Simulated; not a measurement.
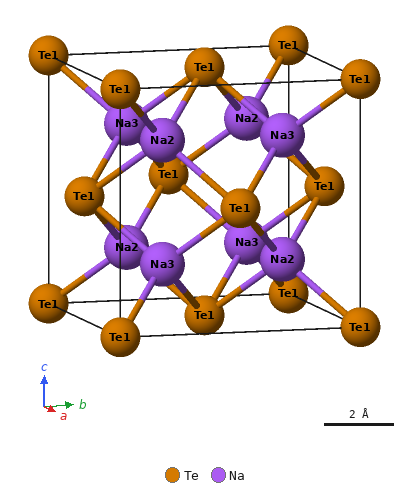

Figure 1. The structure as given in the input (ball-and-stick view of the cell 4 times as large as that of the calculation, set on its symmetry axes, seen slightly off an axis; atoms are numbered from 1 in the order of the input).

GW calculation, with input and output: Na₂Te

- system: Na₂Te (Fm-3m, 3 atoms in the cell)
- method: DFT, HSE06, plane waves, PAW, no spin polarisation (unnamed code)

The structure was built on a prototype by a generator. Some settings of this run were made unusual or wrong on purpose. The geometry comes from this level: r2SCAN. Figures and captions count atoms from 1; the log counts them from 0 in places.

### Log
```
exact exchange: scf.exx.singularity resolves to wigner_seitz, which cuts the screened interaction at the faces of the exchange supercell's Wigner-Seitz cell, so that each pair interacts once, at the shortest of its separations (the periodic images that this leaves out come, for a point-like exchange hole, to about 0.010 eV on a filled level). The cut falls within the interaction's reach, and what an exchange supercell this small leaves in the energy, the band gaps and, where it is computed, the pressure is not bounded here. The exchange supercell (the smallest cell that an SCF of this deck is solved on times the 2×2×2 mesh of the exchange sum) has its nearest image at L = 10.29 Å, 2.14 times the interaction's range 1/ω = 4.81 Å. A denser mesh of the exchange sum (kpoints.mp_grid; where a k-mesh is refused, the cell repeated along its short axes), shrinks what is left. The k-mesh (kpoints.mp_grid) can leave an error of its own, as it does under a semilocal functional: two runs of this structure under PBE, one on that k-mesh and one on a denser one or on the cell repeated (per cell), show about how large it is in the energy; in a metal the hybrid's can be larger than they show. Converge the k-mesh under the hybrid itself. See scf.exx.q_mesh
Engine: dft, x86_64-unknown-linux-gnu
Pseudopotentials: kind: paw
Pseudopotential: Te, paw, valence charge 16, recommended cutoff 420 eV (normal), Te.paw
Pseudopotential: Na, paw, valence charge 9, recommended cutoff 420 eV (normal), Na.paw
Functional definition: HSE06
  parameter a = 0.25
  parameter omega = 0.11/bohr
  exchange = pbe_x - a*pbe_x_sr(omega) + a*exact_x_sr(omega)
  correlation = pbe_c
davidson cushion auto → on  (no smearing: the cushion is to keep the highest requested band from converging to the state above it; pin scf.eigensolver.cushion to override)
Crystal: 3 atoms, lattice volume = 96.384 Å³
Basis set: ecut = 420 eV, 1893 PW (Γ)
Bands: 21, of which v1, the nominal top of the filled ones, is band 17 counted from 1 (16 counted from 0)
Symmetry: 48 space group operations
Space group: Fm-3m (ITA 225), of the structure as read, at distance tolerance 4.6e-5 Å
k-points: 3 of 8
Non-local potential: Te, projectors of the file, l = 0: 2, l = 1: 2, l = 2: 2, l = 3: 2
Non-local potential: Na, projectors of the file, l = 0: 3, l = 1: 2, l = 2: 1
PAW form: soft (Blöchl's): semilocal exchange-correlation on the pseudo side does not see the compensation charge
PAW frozen core: Te, regenerated for the run's functional, and the local potential with it (the file was generated under x = pbe(κ = 0.804, μ = 0.2195149727645171), c = pbe(β = 0.06672455060314922))
PAW frozen core: Na, regenerated for the run's functional, and the local potential with it (the file was generated under x = pbe(κ = 0.804, μ = 0.2195149727645171), c = pbe(β = 0.06672455060314922))
PAW one-centre angular grid: Te, 590 points (default); XC on 64 Gauss nodes
PAW one-centre angular grid: Na, 110 points (default); XC on 96 Gauss nodes
Initial density: superposition of atomic densities (neutral atoms: chi_scale 0, normalization atom), corrected by the library's trained network
Initial wavefunctions: pseudopotential atomic-orbital guess
Functional: x = pbe(κ = 0.804, μ = 0.2195149727645171), c = pbe(β = 0.06672455060314922), warm-up for x = pbe(κ = 0.804, μ = 0.2195149727645171) + 0.25 (exact − pbe) at short range (hse, ω = 0.20786987370883472 Å⁻¹), c = pbe(β = 0.06672455060314922); HSE06 as pw.x's `hse` composes it (authors' and Libxc's form: `xc: wpbeh`)
SCF iter   1: F=—  HF=-9955.186054 eV  |F-HF|=—  |Δ(HF+E_count)|=         —  Δρ=3.09e-3  dr2=2.99e-2  ethr=1.77e-3  ⟨swp⟩=10.3  Hψ=269  notcnv=0
preconditioner: auto → none  [insulator: Δε(μ)=2.073 eV  Ē_g=8.143 eV  n_scr=14 (ndim 8)  ℏωp=10.7 eV  f_vac=0.161]
iter 2 solved again at ethr=3.60e-6 eV; its pass at ethr=8.80e-5 eV (dr2=1.22e-3 eV) is discarded
SCF iter   2: F=—  HF=-9955.178560 eV  |F-HF|=—  |Δ(HF+E_count)|=   7.49e-3  Δρ=1.05e-3  dr2=1.22e-3  ethr=3.60e-6  ⟨swp⟩=3.7  Hψ=327  notcnv=0  defer=1
SCF iter   3: F=-9955.178984 eV  HF=-9955.178814 eV  |F-HF|=1.70e-4  |Δ(HF+E_count)|=   2.54e-4  Δρ=4.60e-4  dr2=2.63e-4  ethr=3.60e-6  ⟨swp⟩=4.0  Hψ=168  notcnv=0
SCF 1 stopped early in 3 iterations: F = -9955.178984 eV  dr2 = 2.63e-4
  greatest PAW one-centre occupation: 0.999 electrons in one spin orbital (limit 2), on the Na atom at site 2 (counted from 0), in its partial waves of l = 0
Initial density: handed on by an earlier stage of this run
Initial wavefunctions: those handed on with the density
Functional: x = pbe(κ = 0.804, μ = 0.2195149727645171) + 0.25 (exact − pbe) at short range (hse, ω = 0.20786987370883472 Å⁻¹), c = pbe(β = 0.06672455060314922); HSE06 as pw.x's `hse` composes it (authors' and Libxc's form: `xc: wpbeh`)
Exchange kernel: α = 0.2500, screened, ω = 0.2079 Å⁻¹, Wigner–Seitz truncation, v(0) = 874.3336 eV·Å³, q-mesh 2×2×2, nearest image of the exchange supercell L = 10.29 Å, pair-density grid 20×20×20, without the augmentation charges, whose exchange is taken in its separable form by FFT convolution over the k-point mesh (sized by the pseudopotential files, 30×30×30 at the most), smooth part of the exact exchange by density-matrix convolution
Frozen-core exchange: fock
SCF iter   1: F=—  HF=-9960.219107 eV  |F-HF|=—  |Δ(HF+E_count)|=         —  Δρ=4.59e-3  dr2=1.20e-2  ethr=7.74e-6  ⟨swp⟩=5.3  Hψ=277  notcnv=0
preconditioner: auto → none  [insulator: Δε(μ)=2.900 eV  Ē_g=9.199 eV  n_scr=14 (ndim 8)  ℏωp=10.7 eV  f_vac=0.177]
SCF iter   2: F=—  HF=-9960.213209 eV  |F-HF|=—  |Δ(HF+E_count)|=   5.90e-3  Δρ=1.08e-3  dr2=8.94e-4  ethr=7.74e-6  ⟨swp⟩=3.0  Hψ=188  notcnv=0
SCF iter   3: F=—  HF=-9960.216524 eV  |F-HF|=—  |Δ(HF+E_count)|=   3.31e-3  Δρ=6.33e-4  dr2=2.08e-4  ethr=1.86e-6  ⟨swp⟩=4.0  Hψ=176  notcnv=0
SCF iter   4: F=—  HF=-9960.216493 eV  |F-HF|=—  |Δ(HF+E_count)|=   3.06e-5  Δρ=1.54e-4  dr2=1.43e-5  ethr=5.91e-7  ⟨swp⟩=3.0  Hψ=169  notcnv=0
SCF iter   5: F=-9960.216521 eV  HF=-9960.216521 eV  |F-HF|=7.16e-8  |Δ(HF+E_count)|=   2.81e-5  Δρ=2.74e-5  dr2=5.10e-7  ethr=3.54e-8  ⟨swp⟩=4.0  Hψ=180  notcnv=0
SCF 2 stopped early in 5 iterations: F = -9960.216521 eV  dr2 = 5.10e-7
hybrid outer 1: dexx = +3.478e-3 eV, tail = 4.93e-5 eV
Exchange kernel: α = 0.2500, screened, ω = 0.2079 Å⁻¹, Wigner–Seitz truncation, v(0) = 874.3336 eV·Å³, q-mesh 2×2×2, nearest image of the exchange supercell L = 10.29 Å, pair-density grid 20×20×20, without the augmentation charges, whose exchange is taken in its separable form by FFT convolution over the k-point mesh (sized by the pseudopotential files, 30×30×30 at the most), smooth part of the exact exchange by density-matrix convolution
Frozen-core exchange: fock
SCF iter   1: F=—  HF=-9960.216432 eV  |F-HF|=—  |Δ(HF+E_count)|=         —  Δρ=4.90e-5  dr2=1.67e-6  ethr=7.24e-7  ⟨swp⟩=2.0  Hψ=141  notcnv=0
preconditioner: auto → none  [insulator: Δε(μ)=2.931 eV  Ē_g=9.204 eV  n_scr=14 (ndim 8)  ℏωp=10.7 eV  f_vac=0.189]
iter 2 solved again at ethr=6.61e-11 eV; its pass at ethr=4.23e-9 eV (dr2=2.25e-8 eV) is discarded
SCF iter   2: F=-9960.216431 eV  HF=-9960.216431 eV  |F-HF|=2.17e-8  |Δ(HF+E_count)|=   5.97e-7  Δρ=6.21e-6  dr2=3.78e-8  ethr=6.61e-11  ⟨swp⟩=3.7  Hψ=344  notcnv=0
SCF 3 converged in 2 iterations: F = -9960.216431 eV  dr2 = 3.78e-8
  greatest PAW one-centre occupation: 0.999 electrons in one spin orbital (limit 2), on the Na atom at site 1 (counted from 0), in its partial waves of l = 0
```

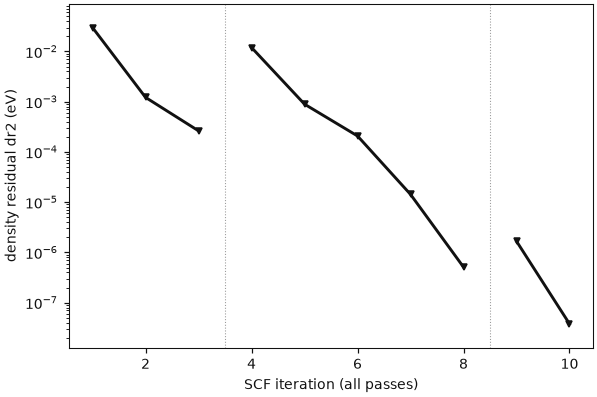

Figure 2. Convergence of the self-consistent field: density residual dr2 against the SCF iteration. The run starts with a semilocal functional; after that each stretch between dotted lines is one SCF of the hybrid functional between two exact rebuilds of the exchange operator by the outer loop. Early passes are stopped at a loose threshold. The passes take 3, 5 and 2 iterations.

```
hybrid outer 2: dexx = +1.583e-7 eV, tail = 1.11e-7 eV, Δε = 2.49e-3 eV (about 2.86e-4 eV left of the loop's levels)
NSCF: frozen V_eff on 3 k-points
Exchange-term sweep: 0 of 3 (spin, k) points
Exchange-term sweep: 1 of 3 (spin, k) points
Exchange-term sweep: 2 of 3 (spin, k) points
Exchange-term sweep: 3 of 3 (spin, k) points
G₀W₀ screening: q 1/3
G₀W₀ screening: q 2/3
G₀W₀ screening: q 3/3
G₀W₀ self-energy: k 1/3
G₀W₀ self-energy: k 2/3
G₀W₀ self-energy: k 3/3
NSCF: frozen V_eff on 1 k-points
NSCF: frozen V_eff on 1 k-points
hybrid SCF converged: 2 outer / 7 inner (+3 warm-up), last move |dexx| = 1.58e-7 eV, tail = 1.11e-7 eV
Stability not checked: this state was not tested for a lower state beside it, because the functional holds exact exchange (a hybrid, or Hartree-Fock), whose exchange loop this test does not read (fock_operator; see scf.lower_state_search)
Free energy (F): -9960.216431 eV
Frozen-core exchange: fock
Harris-Foulkes:  -9960.216431 eV  (|F-HF|=2.17e-8)
Internal energy: -9960.216431 eV  (E = F + TS)
E sigma→0 (E₀):  -9960.216431 eV
Fermi energy:    2.407085 eV
--- Per-component energies (eV) ---
  E_band       = -836.502569
  E_kinetic    = 424.769063
  E_local      = -4336.966254  (includes V_loc(G=0)·N_el)
  E_nonlocal   = -80.263564
  E_hartree    = 1958.171918
  E_xc         = -164.055657
  E_vxc        = -165.177446  (∫ρ·V_xc dr)
  E_exx        = -131.275567  (= α·E_x^exact, valence–valence)
  E_paw        = -5102.923245  (= ΣΔE_a)
  E_vpaw       = -332.646203  (= ΣTr[D̂ρ^β])
  E_aug_tail   = -0.000304  (compensation charges beyond the density's cutoff)
  E_ewald      = -2527.424287
  E_core_change = -0.248533  (= ΣΔE_core)
  E_smearing   = -0.000000  (= −TS)
  E_closure    = -0.000000  (closes the sum)
  Σ components = -9960.216431   (vs F -9960.216431, Δ=0.00e0)
--- Band table (eV) ---
  k-point 0: bands = ["-53.0189", "-53.0162", "-34.1527", "-34.1527", "-34.1527", "-34.1466", "-34.1466", "-23.1973", "-23.1973", "-23.1973", "-23.1801", "-23.1801", "-23.1801", "-7.5096", "2.4071", "2.4071", "2.4071", "5.3376", "8.9967"]
  k-point 1: bands = ["-53.0176", "-53.0176", "-34.1528", "-34.1528", "-34.1526", "-34.1466", "-34.1466", "-23.1916", "-23.1899", "-23.1897", "-23.1897", "-23.1884", "-23.1884", "-7.2439", "0.4992", "2.1979", "2.1979", "6.7481", "8.6964"]
  k-point 2: bands = ["-53.0180", "-53.0171", "-34.1529", "-34.1529", "-34.1525", "-34.1466", "-34.1464", "-23.2058", "-23.2016", "-23.2016", "-23.1774", "-23.1774", "-23.1756", "-7.1576", "0.6485", "1.7667", "1.7667", "6.1698", "7.3605"]
  guard bands above this table: 2 of the run's 21 bands. The solve was not asked for them (output.publish_guard_bands: true or output.eigenvalues: true publishes all)
--- G₀W₀: contour deformation, 6 samples at zero and on the imaginary axis and 1 off it, 8 q-points, 30 empty bands' worth ---
  eigenvalues of the whole cell's RPA ε∞ on this k-mesh (on a slab, of 1 + 4πα/V) = 5.6105, 5.6105, 5.6105; static W/v taken at q = 0 is 0.178238
  bands read: the sum over 47 bands ends inside a degenerate multiplet in 1 slot, whose members it reads at an even weight; the widest, k=0: bands 47 to 49 (counted from 1) at 1/3 each
  gw.qp_kpoints: band_edges: 3 of 3 stored k-points solved, in 1 pass; an edge of the gap read off the rows below is read off those points alone
    ik  band        ε_KS         Σx   Σc(E_QP)       V_xc       Z   E_QP_lin       E_QP  E_QP is
     0    17      2.4071   -15.5187     2.3222   -13.2043  0.7964     2.4149     2.4149  root
     0    18      5.3376    -4.3084    -3.1392    -7.8185  0.8021     5.7111     5.7084  root
     1    17      2.1979   -15.3861     2.3261   -13.0425  0.7947     2.1804     2.1804  root
     1    18      6.7481    -4.2432    -3.1431    -7.9349  0.8008     7.3027     7.2966  root
     2    17      1.7667   -14.9320     2.3091   -12.5217  0.7913     1.6654     1.6656  root
     2    18      6.1698    -2.7322    -3.0495    -5.8330  0.7997     6.2212     6.2212  root
```

This output came from the following input.

### Input file
```yaml
crystal:
  lattice:
    - [0.0, 3.639080585, 3.639080585]
    - [3.639080585, 0.0, 3.639080585]
    - [3.639080585, 3.639080585, 0.0]
  atoms:
    - { symbol: Te, position: [0.0, 0.0, 0.0] }
    - { symbol: Na, position: [0.25, 0.25, 0.25] }
    - { symbol: Na, position: [0.75, 0.75, 0.75] }
kpoints:
  mp_grid: { grid: [2, 2, 2] }
hamiltonian:
  xc: hse06
scf:
  occupations: { method: fixed }
gw:
  n_empty_bands: 30
  ecut_chi: 10
  qp_bands: [v1, c1]
  qp_kpoints: band_edges
  screening: { model: contour_deformation }
```

Run as:
```bash
dft run input.yaml --threads 4 --pin off --max-ram 3686MiB --backend cpu --events-out ev --progress --plain --runs-dir out
```

### What the run reported

| quantity | value |
| --- | --- |
| outcome | converged |
| space group (tolerance 0.01 Å) | Fm-3m (225) |
| electrons treated | 34 |
| free energy | −9960.2164 eV |
| Fermi energy | 2.407 eV |
| gap on the k-point mesh | 2.93 eV |
| quasiparticle gap on the mesh | 3.29 eV |
| hardware | 4 threads of an x86-64 CPU, shared host |
| wall time | 12 s (CPU time 34 s) |
| peak memory | 0.58 GiB |

### What went wrong

Some settings of this run were drawn to be unusual or wrong. It converged; results that depend on the unusual settings are not reference values. The GW levels are not extrapolated in basis or mesh. The program warns: the mesh for exact exchange is coarse.
